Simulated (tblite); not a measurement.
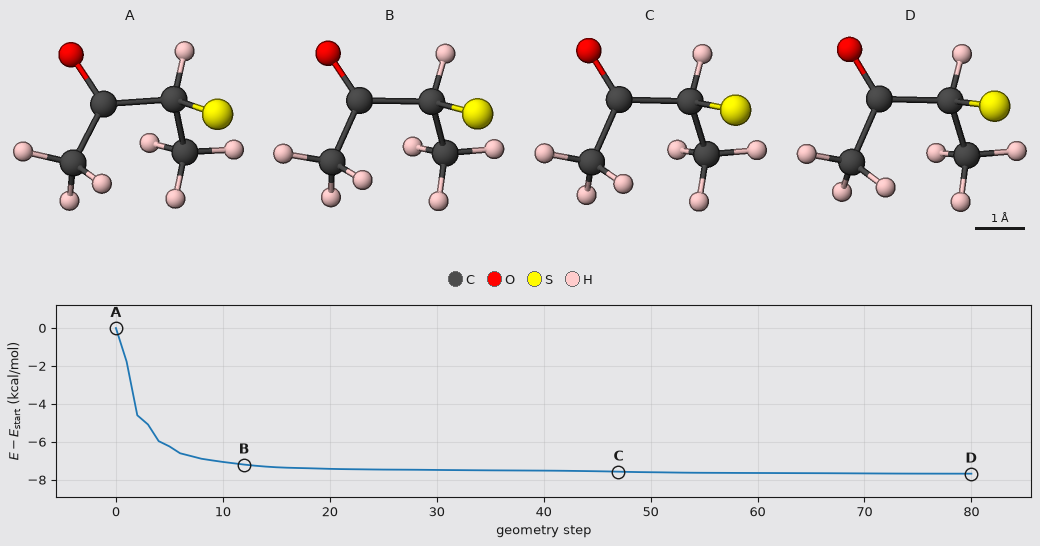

Frames of a relaxation of C₄H₇OS (multiplicity 2), marked on the history of the run. The picture is a ball-and-stick view, seen at a tilt.

These are results of GFN2-xTB geometry optimisation, gas phase in tblite, not measurements. 

Describe the path.

Answer. The energy falls by 7.67 kcal/mol in 80 geometry steps. The O atom moves most after the best rigid fit: 0.31 Å. By element the largest moves are O 0.31 Å, H 0.28 Å, S 0.18 Å, C 0.15 Å. Among the contacts that change: C–O 1.253 → 1.201 Å, C–C 1.495 → 1.530 Å, C–H 1.121 → 1.089 Å, C–S 1.776 → 1.804 Å. Among the angles between lasting bonds that change: C–C–C 103.4° → 114.2°, C–C–C 123.1° → 115.4°, S–C–H 113.3° → 106.7°. Cost: 0.35 s on 1 thread of Arm Neoverse V2, on a shared host. From step 0 to 12: an H atom moves most (0.13 Å), energy −7.20 kcal/mol. From step 12 to 47: the O atom moves most (0.19 Å), energy −0.37 kcal/mol. From step 47 to 80: an H atom moves most (0.17 Å), energy −0.11 kcal/mol.

| step | E − E(0), kcal/mol |
| --- | --- |
| 0 | 0.00 |
| 1 | -1.77 |
| 2 | -4.60 |
| 3 | -5.08 |
| 4 | -5.96 |
| 5 | -6.24 |
| 6 | -6.60 |
| 7 | -6.74 |
| 8 | -6.89 |
| 9 | -6.97 |
| 10 | -7.06 |
| 14 | -7.30 |
| 17 | -7.37 |
| 21 | -7.43 |
| 25 | -7.46 |
| 28 | -7.47 |
| 32 | -7.49 |
| 36 | -7.50 |
| 39 | -7.51 |
| 43 | -7.53 |
| 47 | -7.57 |
| 51 | -7.60 |
| 54 | -7.63 |
| 58 | -7.64 |
| 62 | -7.64 |
| 65 | -7.65 |
| 69 | -7.66 |
| 73 | -7.67 |
| 76 | -7.67 |
| 80 | -7.67 |
